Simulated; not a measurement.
# GaC (built on the sites of a database entry of TlC): a soft mode frozen in

Aim: this structure of GaC (built on the sites of a database entry of TlC) is to be tested for unstable modes, and one is followed downhill.

Main program and level: unnamed code; DFT PBEsol, scalar-relativistic, plane waves, norm-conserving pseudopotentials.

The structure was built from a prototype and need not be the compound's stable phase.

### 1. The starting structure

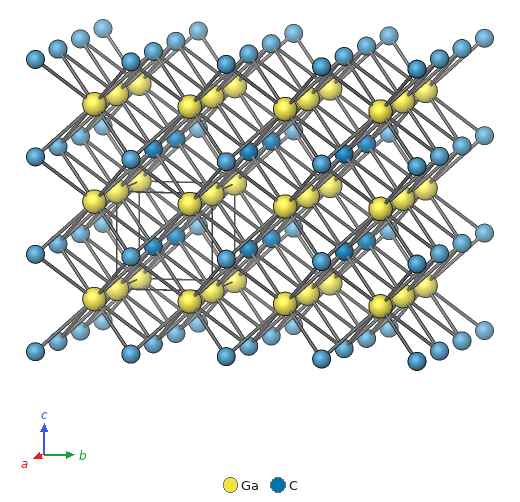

The starting structure, seen slightly off an axis (gallium yellow, carbon blue). 2×3×2 cells are drawn. Some periodic images of atoms are drawn too.

### 2. The dispersion

The cell comes from relaxations at this level that are not shown. Stability and thermal properties need the whole zone. Linear response on a 4×4×4 q mesh gives force constants as far as a supercell of that size would.

Contents of input.yaml:

```yaml
crystal:
  lattice:
    - [2.7754559291, 0.0, 0.0]
    - [0.0, 2.7754559291, 0.0]
    - [0.0, 0.0, 2.7754559291]
  atoms:
    - { symbol: Ga, position: [0.0, 0.0, 0.0] }
    - { symbol: C, position: [0.5, 0.5, 0.5] }
kpoints:
  mp_grid: { grid: [16, 16, 16] }
hamiltonian:
  xc: pbesol
  pseudopotentials: { kind: nc }
scf:
  occupations: { method: methfessel_paxton, width: 0.15 }
output:
  eigenvalues: true
phonons:
  method: dfpt
  qmesh: [4, 4, 4]
  temperatures: { t_max: 1000, t_step: 50 }
  qpath:
    path:
      - [[0.0, 0.0, 0.0], [0.0, 0.5, 0.0], [0.5, 0.5, 0.0], [0.0, 0.0, 0.0], [0.5, 0.5, 0.5], [0.0, 0.5, 0.0]]
      - [[0.5, 0.5, 0.5], [0.5, 0.5, 0.0]]
    npoints: 10
```

On the command line:

```
> dft run input.yaml --threads 4 --pin off --max-ram 7168MiB --backend cpu --events-out ev --progress --plain --runs-dir out
```

Numbers of over 12 decimals in the logs are rounded to 6 here.

The log of the run:

```text
Engine: dft, aarch64-unknown-linux-gnu
Pseudopotentials: kind: nc
Pseudopotential: Ga, nc, valence charge 13, recommended cutoff 1088.45545 eV (normal), Ga.nc.paw (PseudoDojo's, or run here from an input of PseudoDojo's: the run reads no file of this project's for it)
Pseudopotential: C, nc, valence charge 4, recommended cutoff 1115.666836 eV (normal), C.nc.paw (PseudoDojo's, or run here from an input of PseudoDojo's: the run reads no file of this project's for it)
Functional definition: PBEsol
  exchange = pbesol_x
  correlation = pbesol_c
Crystal: 2 atoms, lattice volume = 21.380 Å³
Basis set: ecut = 1115.666836 eV, 1839 PW (Γ), exchange–correlation on 64×64×64 points (8 copies of the dense FFT grid, shifted against one another)
Bands: 13, of which v1, the nominal top of the filled ones, is band 9 counted from 1 (8 counted from 0)
Symmetry: 48 space group operations
k-points: 165 of 4096
Non-local potential: Ga, projectors of the file, l = 0: 2, l = 1: 2, l = 2: 2
Non-local potential: C, projectors of the file, l = 0: 2, l = 1: 2
Initial density: superposition of atomic densities (chi_scale 0.1, normalization cell, long waves kept (reshape's long-wave potential 0.00 eV rms))
Initial wavefunctions: pseudopotential atomic-orbital guess
Functional: x = pbesol(κ = 0.804, μ = 0.123457), c = pbesol(β = 0.046)
SCF iter   1: F=—  HF=-2237.410052 eV  |F-HF|=—  |Δ(HF+E_count)|=         —  Δρ=3.85e-2  dr2=4.65e-1  ethr=3.10e-3  ⟨swp⟩=5.1  Hψ=11730  notcnv=0
preconditioner: auto → none  [metal: Δε(μ)=0.013 eV  Ē_g=17.278 eV  σ=0.150 eV  W_gap=0.08  n_scr=6 (ndim 8)  ℏωp=33.1 eV  f_vac=0.000  D(μ)=0.81/eV (n_scr^D=6)  sad-step TF]
SCF iter   2: F=—  HF=-2237.305668 eV  |F-HF|=—  |Δ(HF+E_count)|=   1.04e-1  S|Δr|=    0.00e0  Δρ=1.91e-2  dr2=9.50e-2  ethr=2.73e-3  ⟨swp⟩=1.8  Hψ=3869  notcnv=0  defer=1
SCF iter   3: F=—  HF=-2237.281070 eV  |F-HF|=—  |Δ(HF+E_count)|=   2.46e-2  S|Δr|=    0.00e0  Δρ=3.23e-3  dr2=1.28e-3  ethr=5.59e-4  ⟨swp⟩=1.4  Hψ=2330  notcnv=0  defer=14
SCF iter   4: F=—  HF=-2237.280927 eV  |F-HF|=—  |Δ(HF+E_count)|=   1.43e-4  S|Δr|=    0.00e0  Δρ=4.06e-4  dr2=3.87e-5  ethr=7.53e-6  ⟨swp⟩=1.7  Hψ=2601  notcnv=0  defer=25
SCF iter   5: F=—  HF=-2237.280920 eV  |F-HF|=—  |Δ(HF+E_count)|=   7.55e-6  S|Δr|=    0.00e0  Δρ=6.85e-5  dr2=2.79e-7  ethr=2.28e-7  ⟨swp⟩=2.6  Hψ=3579  notcnv=0  defer=25
SCF iter   6: F=—  HF=-2237.280911 eV  |F-HF|=—  |Δ(HF+E_count)|=   8.99e-6  S|Δr|=    0.00e0  Δρ=1.67e-5  dr2=1.87e-8  ethr=1.64e-9  ⟨swp⟩=2.1  Hψ=3259  notcnv=0  defer=25
SCF iter   7: F=—  HF=-2237.280911 eV  |F-HF|=—  |Δ(HF+E_count)|=   8.09e-9  S|Δr|=    0.00e0  Δρ=1.37e-6  dr2=1.07e-10  ethr=1.10e-10  ⟨swp⟩=2.0  Hψ=2954  notcnv=0  defer=25
SCF iter   8: F=-2237.280911 eV  HF=-2237.280911 eV  |F-HF|=2.73e-12  |Δ(HF+E_count)|=  3.96e-11  S|Δr|=    0.00e0  Δρ=1.55e-7  dr2=2.29e-12  ethr=1.00e-12  ⟨swp⟩=7.2  Hψ=10557  notcnv=0
SCF 1 converged in 8 iterations: F = -2237.280911 eV  dr2 = 2.29e-12
phonons: the bands overlap, so this run is a metal and interpolates without the dipole-dipole term. If the crystal is really an insulator or semiconductor, its LO-TO splitting is missing
NSCF: frozen V_eff on 165 k-points
NSCF: frozen V_eff on 405 k-points
DFPT response loops at q = (0, 0, 0) (fractional): preconditioner auto → Kerker (q_TF=auto, 2.626 Å⁻¹) (partly filled bands, converged f_vac=0.000); β = 1.00, the filter's whole step (`scf.mixing.beta` (0.50) is not read by the response loops under this deck's `scf.mixing.preconditioner`; to damp them name `kerker` or `kerker_dos`, under which they read `scf.mixing.beta`, and type it under 1.00, their step now; both keys bind the ground state too); Broyden in place of MSR1
NSCF: frozen V_eff on 2592 k-points
DFPT response loops at q = (0, 0, 0.25) (fractional): mixed as the last ones told, above
NSCF: frozen V_eff on 1458 k-points
DFPT response loops at q = (0, 0, -0.5) (fractional): mixed as the last ones told, above
NSCF: frozen V_eff on 4608 k-points
DFPT response loops at q = (0, 0.25, 0.25) (fractional): mixed as the last ones told, above
phonons.qmesh, q = [0.0000, 0.2500, 0.2500]: its response loops start from zero, take more passes and end by a threshold: the memory limit or budget leaves too little room for the subspace of the ground state's own states beside the solves, or none could be made (phonons.method)
NSCF: frozen V_eff on 2592 k-points
DFPT response loops at q = (0, 0.25, -0.5) (fractional): mixed as the last ones told, above
NSCF: frozen V_eff on 1458 k-points
DFPT response loops at q = (0, -0.5, -0.5) (fractional): mixed as the last ones told, above
NSCF: frozen V_eff on 4352 k-points
DFPT response loops at q = (0.25, 0.25, 0.25) (fractional): mixed as the last ones told, above
NSCF: frozen V_eff on 4608 k-points
DFPT response loops at q = (0.25, 0.25, -0.5) (fractional): mixed as the last ones told, above
phonons.qmesh, q = [0.2500, 0.2500, -0.5000]: its response loops start from zero, take more passes and end by a threshold: the memory limit or budget leaves too little room for the subspace of the ground state's own states beside the solves, or none could be made (phonons.method)
NSCF: frozen V_eff on 2592 k-points
DFPT response loops at q = (0.25, -0.5, -0.5) (fractional): mixed as the last ones told, above
NSCF: frozen V_eff on 810 k-points
DFPT response loops at q = (-0.5, -0.5, -0.5) (fractional): mixed as the last ones told, above
SCF converged after 8 iterations
Stability not checked: this state was not tested for a lower state beside it, because cold or Methfessel-Paxton smearing, or corrected tetrahedra, fill the levels in a way that the test cannot read (fill_not_monotonic; see scf.lower_state_search)
Free energy (F): -2237.280911 eV
Harris-Foulkes:  -2237.280911 eV  (|F-HF|=2.73e-12)
Internal energy: -2237.281359 eV  (E = F + TS)
E sigma→0 (E₀):  -2237.281023 eV
Entropy (-TS):   0.000448 eV (0.224 meV/atom)
Fermi energy:    13.423808 eV
--- Per-component energies (eV) ---
  E_band       = 36.445390
  E_kinetic    = 1810.836598
  E_local      = -1311.574782  (includes V_loc(G=0)·N_el)
  E_nonlocal   = -1041.872786
  E_hartree    = 502.770398
  E_xc         = -619.443449
  E_vxc        = -426.484480  (∫ρ·V_xc dr)
  E_ewald      = -1577.997338
  E_smearing   = 0.000448  (= −TS)
  E_closure    = -0.000000  (closes the sum)
  Σ components = -2237.280911   (vs F -2237.280911, Δ=0.00e0)
--- Band table (eV; the first three rows and the last of 165) ---
  k-point 0: bands = [... 5 lower, -1.4377, 13.0930, 13.0930, 13.0930, 14.7061, 22.2051, 22.2051, 27.3524]
  k-point 1: bands = [... 5 lower, -1.4371, 12.3919, 13.1489, 13.1489, 15.1545, 22.2702, 22.4048, 27.2062]
  k-point 2: bands = [... 5 lower, -1.4356, 11.0912, 13.3124, 13.3124, 15.7844, 22.4659, 22.7746, 26.7793]
  k-point 164: bands = [... 5 lower, 6.2616, 11.0541, 11.0541, 11.0541, 14.2347, 14.2347, 14.2347, 15.6098]
--- Phonons (Γ-DFPT): 2 representative perturbations + reference (Σ response iterations 6) ---
  ASR residual: 1.645e-4 → 0.000e0 eV/Å²; symmetrization residual: 4.190e-8 eV/Å²
  ASR residual per site (eV/Å²): 1.65e-4 8.12e-5
  Γ frequencies (cm⁻¹): -138.70 -138.70 -138.70 0.00 0.00 0.00
--- Phonons (arbitrary-q DFPT): 10 irreducible q on the 4×4×4 mesh ---
  q = [0.0000, 0.0000, 0.0000] (star 1, of the zone-centre solve; hermiticity 1.16e-7, symmetrization 2.61e-13): -138.70 -138.70 -138.70 -0.00 0.00 0.00
  q = [0.0000, 0.0000, 0.2500] (star 6, 4 solved perturbations in 4032 linear systems a pass and spin channel, the states on 1296 of 4096 k-point pairs; hermiticity 1.75e-8, symmetrization 7.84e-13, the responses' own estimated error 2.5e-5 eV/Å²): -191.83 -191.83 -165.54 -51.90 -51.90 138.25
  q = [0.0000, 0.0000, -0.5000] (star 3, 4 solved perturbations in 2268 linear systems a pass and spin channel, the states on 729 of 4096 k-point pairs; hermiticity 7.00e-10, symmetrization 2.40e-10, the responses' own estimated error 2.7e-5 eV/Å²): -327.61 -327.61 -71.78 -71.78 181.99 236.33
  q = [0.0000, 0.2500, 0.2500] (star 12, 4 solved perturbations in 7056 linear systems a pass and spin channel, the states on 2304 of 4096 k-point pairs; hermiticity 9.71e-6, symmetrization 7.08e-13): -346.89 -272.30 -195.44 -78.73 120.37 133.15
  q = [0.0000, 0.2500, -0.5000] (star 12, 6 solved perturbations on 1296 of 4096 k-point pairs; hermiticity 4.90e-8, symmetrization 4.36e-9, the responses' own estimated error 2.6e-5 eV/Å²): -424.34 -313.70 -98.63 114.57 191.86 232.39
  q = [0.0000, -0.5000, -0.5000] (star 3, 4 solved perturbations in 2268 linear systems a pass and spin channel, the states on 729 of 4096 k-point pairs; hermiticity 5.12e-8, symmetrization 2.16e-11, the responses' own estimated error 2.4e-5 eV/Å²): -450.85 -114.45 176.95 176.95 198.39 198.39
  q = [0.2500, 0.2500, 0.2500] (star 8, 2 solved perturbations on 2176 of 4096 k-point pairs; hermiticity 1.40e-7, symmetrization 4.85e-12, the responses' own estimated error 2.7e-5 eV/Å²): -356.09 -233.24 -233.24 114.71 114.71 116.27
  q = [0.2500, 0.2500, -0.5000] (star 12, 4 solved perturbations in 7056 linear systems a pass and spin channel, the states on 2304 of 4096 k-point pairs; hermiticity 2.56e-6, symmetrization 1.26e-12): -374.14 -350.57 97.36 105.41 184.44 188.46
  q = [0.2500, -0.5000, -0.5000] (star 6, 4 solved perturbations in 4032 linear systems a pass and spin channel, the states on 1296 of 4096 k-point pairs; hermiticity 3.97e-8, symmetrization 2.31e-10, the responses' own estimated error 2.5e-5 eV/Å²): -556.60 87.36 120.00 120.00 175.39 175.39
  q = [-0.5000, -0.5000, -0.5000] (star 1, 2 solved perturbations on 405 of 4096 k-point pairs; hermiticity 5.77e-11, symmetrization 2.88e-11, the responses' own estimated error 2.4e-5 eV/Å²): -249.12 -249.12 -249.12 174.74 174.74 174.74
  sum rule: each row above includes the acoustic sum rule's correction from the zone centre's row sums; it moved no ω² by more than (1.36 cm⁻¹)²
  mesh force constants: q→R imaginary residual 3.39e-19; ASR residual 1.645e-4 → 0.000e0 eV/Å²; symmetrization residual 2.665e-15 eV/Å²
  interpolated dispersion: 62 rows × 6 modes
  density of states and harmonic sums: on the 24×24×24 q-mesh, interpolated from the force constants of a 4×4×4 supercell (no non-analytic term)
  largest difference from the sums on the solved wave vectors: F 2.74e-2 eV, S 3.07e-5 and C_V 1.26e-5 eV/K
  zero-point energy: 0.024361 eV/cell   skipped modes (ω ≤ 0): 1432, of them read as no rigid motion or as one in doubt: 1429 (3.126e0 modes/cell left out, lowest -562.33 cm⁻¹)   left out of the sums: 5.21e-1 of the cell's modes: C_V's classical limit lies that fraction below 3 k_B per atom; for a crystal, a wire or a layer, F and S can be off by more, and a phonons.interpolated_qmesh denser along its periods is the remedy for the sampling
```

The job ended after 15 min (4 threads of Arm Neoverse V1, shared host; peak memory 4.6 GiB).

Numbers from this step:

```yaml
volume_per_atom: 10.69 Å³
gap_on_the_k_mesh: 0 eV
sum_rule_residual_before_enforcement: 1.65e-4 eV/Å²
lowest_frequency_on_the_path: -561.0 cm⁻¹
point_group: m-3m
highest_frequency_on_the_path_or_at_a_solved_wavevector: 238.2 cm⁻¹
highest_optical_mode_at_the_zone_centre_no_lo_to_term: -138.7 cm⁻¹
lowest_optical_zone_centre_mode: -138.7 cm⁻¹
lowest_mode_on_the_q_mesh_acoustic_modes_at_gamma_apart: -556.6 cm⁻¹
```

Frequencies (cm⁻¹) solved at each irreducible wavevector; negative means imaginary. Frequencies by wavevector, by row:

```csv
q in reciprocal lattice units,star,mode 1,mode 2,mode 3,mode 4,mode 5,mode 6
0 0 0,1,-138.7,-138.7,-138.7,0,0,0
0 0 0.25,6,-191.8,-191.8,-165.5,-51.9,-51.9,138.2
0 0 -0.5,3,-327.6,-327.6,-71.8,-71.8,182,236.3
0 0.25 0.25,12,-346.9,-272.3,-195.4,-78.7,120.4,133.2
0 0.25 -0.5,12,-424.3,-313.7,-98.6,114.6,191.9,232.4
0 -0.5 -0.5,3,-450.9,-114.5,176.9,176.9,198.4,198.4
0.25 0.25 0.25,8,-356.1,-233.2,-233.2,114.7,114.7,116.3
0.25 0.25 -0.5,12,-374.1,-350.6,97.4,105.4,184.4,188.5
0.25 -0.5 -0.5,6,-556.6,87.4,120,120,175.4,175.4
-0.5 -0.5 -0.5,1,-249.1,-249.1,-249.1,174.7,174.7,174.7
```

Interpolated from a 4×4×4 q mesh. The phonon branches at the labelled points (cm⁻¹):

```csv
point,branch 1,branch 2,branch 3,branch 4,branch 5,branch 6
Γ,-139,-139,-139,0,0,0
X,-328,-328,-72,-72,182,236
M,-451,-114,177,177,198,198
Γ,-139,-139,-139,0,0,0
R,-249,-249,-249,175,175,175
X,-328,-328,-72,-72,182,236
jump to R,-249,-249,-249,175,175,175
M,-451,-114,177,177,198,198
```

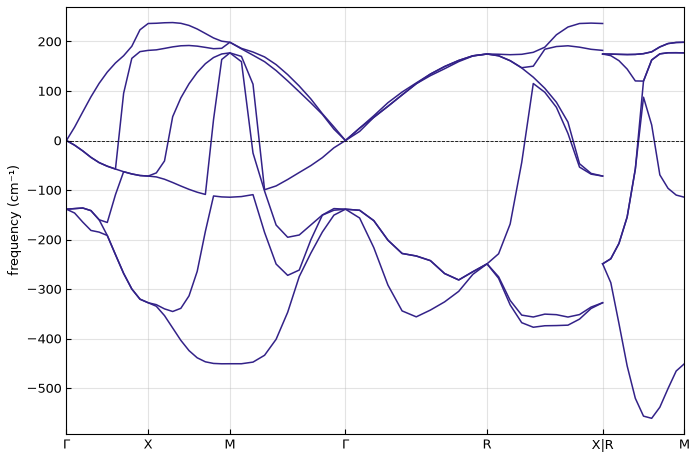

Phonon branches along the path.

Symmetry leaves 10 wavevectors to solve. The lowest mode among them, the acoustic zeros apart, lies at q = (0.25, -0.5, -0.5) and is imaginary, 556.6i cm⁻¹, so the energy falls along it. Between them the interpolated path dips to 561i cm⁻¹.

### 3. The mode frozen in, largest atomic shift 0 Å

The mode followed lies at q = (0, -0.5, -0.5) with frequency 450.8i cm⁻¹, one of the unstable modes though not the softest. At small amplitude the distorted cell has space group no. 129 by a symmetry search on the positions. The undistorted cell that holds it gives the zero of energy on the same k mesh.

System of this step: GaC (built on the sites of a database entry of TlC). Symmetry: Pm-3m, No. 221, cubic system. The conventional cell has a = 2.775 Å, b = 2.775 Å, c = 2.775 Å, α = 90.00°, β = 90.00°, γ = 90.00°. Ga has 8 C at 2.40 Å nearest. Nearest to C lie 8 Ga at 2.40 Å. Farther neighbours are not listed.

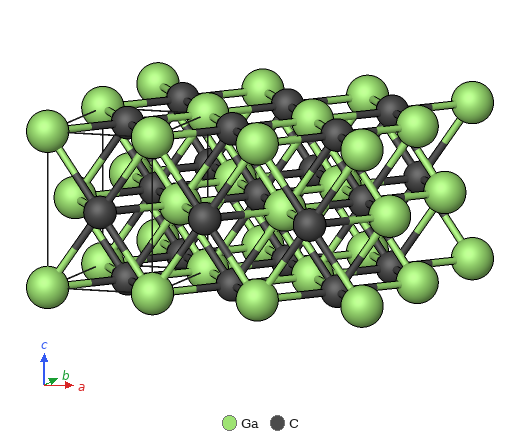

The cell of this step (gallium green, carbon dark grey). 3×2×1 cells are drawn. Some periodic images of atoms are drawn too.

input.yaml, the sections that differ from step 2:

```yaml
crystal:
  lattice:
    - [-2.7754559291, 0.0, 0.0]
    - [0.0, -2.7754559291, -2.7754559291]
    - [0.0, -2.7754559291, 2.7754559291]
  atoms:
    - { symbol: Ga, position: [1.0, 0.5, 0.5] }
    - { symbol: Ga, position: [1.0, 0.0, 0.0] }
    - { symbol: C, position: [0.5, 0.0, 0.5] }
    - { symbol: C, position: [0.5, 0.5, 0.0] }
kpoints:
  mp_grid: { grid: [14, 10, 10] }
output:
  forces: true
  stress: true
  eigenvalues: true
# hamiltonian, scf: as in step 2
# phonons: removed
```

The log of the run:

```text
[...]
Crystal: 4 atoms, lattice volume = 42.760 Å³
Basis set: ecut = 1115.666836 eV, 3611 PW (Γ), exchange–correlation on 64×90×90 points (8 copies of the dense FFT grid, shifted against one another)
Bands: 21, of which v1, the nominal top of the filled ones, is band 17 counted from 1 (16 counted from 0)
Symmetry: 32 space group operations
[...]
k-points: 168 of 1400
[...]
--- Band table (eV; the first three rows and the last of 168) ---
  k-point 0: bands = [... 13 lower, 7.3520, 10.2348, 13.0833, 13.0833, 13.0853, 14.7016, 15.5401, 22.2052]
  k-point 1: bands = [... 13 lower, 7.4511, 10.8893, 12.4743, 12.8394, 13.1566, 15.3021, 15.5070, 22.3313]
  k-point 2: bands = [... 13 lower, 7.7437, 11.4744, 12.2043, 12.3868, 13.3631, 15.3984, 16.2690, 21.8764]
  k-point 167: bands = [... 13 lower, 7.3506, 7.3550, 7.3550, 10.2366, 10.2366, 15.5370, 15.5370, 22.6900]
[key lines of the parts left out:]
SCF converged after 6 iterations
Free energy (F): -4474.577760 eV
Fermi energy:    13.417858 eV
P = ⅓ Tr σ = 0.0686 GPa (0.686 kbar)
```

It took 7.5 s on 4 threads; peak memory 0.65 GiB.

Numbers from this step:

| Property | Result |
| --- | --- |
| pressure | 0.06858 GPa |
| energy from the undistorted cell | 0 meV/atom |

The run ends at a pressure of 0.07 GPa.

### 4. The mode frozen in, largest atomic shift 0.6 Å

The atoms are moved along the unstable eigenvector, the largest shift by 0.6 Å, with the cell fixed.

input.yaml, as its differences from that of step 3:

```diff
@@ -8,4 +8,4 @@
     - { symbol: Ga, position: [1.0, 0.0, 0.0] }
-    - { symbol: C, position: [0.5, 0.0, 0.5] }
-    - { symbol: C, position: [0.5, 0.5, 0.0] }
+    - { symbol: C, position: [0.716180698, 0.0, 0.5] }
+    - { symbol: C, position: [0.283819302, 0.5, 0.0] }
 kpoints:
```

The log of the run:

```text
[...]
Crystal: 4 atoms, lattice volume = 42.760 Å³
Basis set: ecut = 1115.666836 eV, 3611 PW (Γ), exchange–correlation on 64×90×90 points (8 copies of the dense FFT grid, shifted against one another)
Bands: 21, of which v1, the nominal top of the filled ones, is band 17 counted from 1 (16 counted from 0)
Symmetry: 16 space group operations
[...]
k-points: 168 of 1400
[...]
--- Band table (eV; the first three rows and the last of 168) ---
  k-point 0: bands = [... 13 lower, 7.0167, 10.1035, 12.3645, 12.3645, 13.9307, 15.6218, 15.9034, 19.3733]
  k-point 1: bands = [... 13 lower, 7.1169, 10.7371, 11.9333, 12.1644, 13.9751, 15.5759, 16.3800, 19.4830]
  k-point 2: bands = [... 13 lower, 7.4113, 11.0553, 11.6259, 12.1912, 14.0807, 15.4409, 17.3811, 19.8264]
  k-point 167: bands = [... 13 lower, 7.7822, 8.3844, 8.3844, 8.6316, 8.6316, 19.4660, 19.4660, 19.9945]
[key lines of the parts left out:]
SCF converged after 7 iterations
Free energy (F): -4476.030940 eV
Fermi energy:    12.684472 eV
P = ⅓ Tr σ = 3.6884 GPa (36.884 kbar)
```

The job ended after 8.1 s (4 threads; peak memory 0.65 GiB; 31 s of CPU time).

This step gave:

```yaml
pressure: 3.688 GPa
energy_from_the_undistorted_cell: -363.4 meV/atom
```

The energy, extrapolated to zero smearing, is -363.37 meV/atom against the undistorted cell.

The run ends at a pressure of 3.69 GPa, with forces up to 0.62 eV/Å.

### 5. Energy along the mode, all amplitudes (two of the runs are shown above)

An imaginary frequency means negative curvature, so the energy should fall and then rise again as anharmonic terms take over.

This step gave:

* depth at the lowest point sampled: 363.4 meV/atom
* largest atomic shift at that point: 0.6 Å

The energy from the parent by largest atomic shift:

```csv
largest atomic shift (Å),energy from the parent (meV/atom)
0.000,0
0.040,-3.73
0.080,-15.0
0.140,-43.3
0.220,-97.2
0.320,-182
0.450,-286
0.600,-363
```

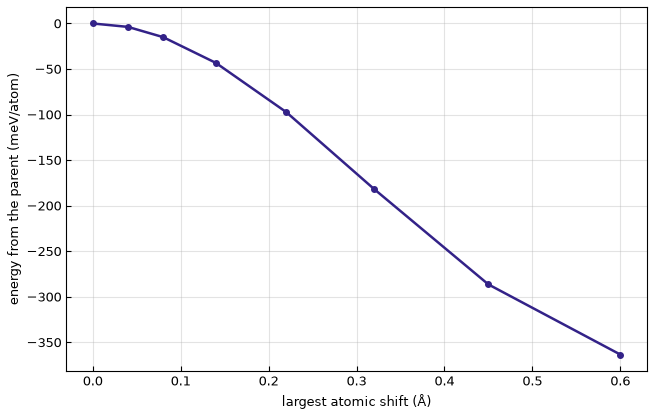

Energy from the parent, plotted against largest atomic shift.

Displacement at unit largest shift by atom:

```csv
atom,x (Å),y (Å),z (Å),size
Ga1,0.00,0.00,0.00,0.00
Ga2,0.00,0.00,0.00,0.00
C3,-1.00,0.00,0.00,1.00
C4,1.00,0.00,0.00,1.00
```

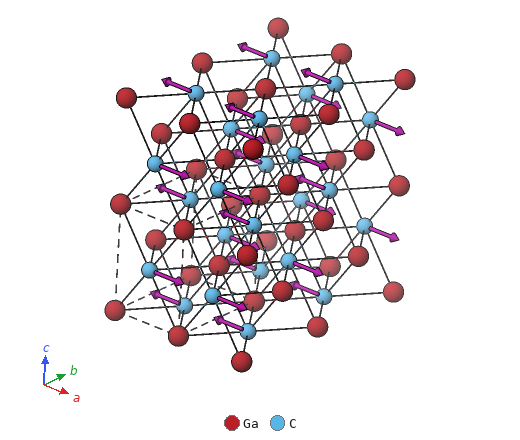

Displacement at unit largest shift as arrows, the longest 1 Å. 2×2×2 cells are drawn. Some periodic images of atoms are drawn too.

The lowest of the steps tried is the last one, at 0.6 Å, 363 meV/atom below the parent; the bottom of the well need not coincide with a step.

(Continued in part 2 of 2.)

[Logs are printed without paths, hosts, clocks, repeated set-up lines and the standing remarks that a program may print on its own settings, such as how far it seeks lower states.]

[Hosts, paths, dates, database ids (printed as entryN), source tags and the programs' standing remarks are cut or masked in the printed files.]
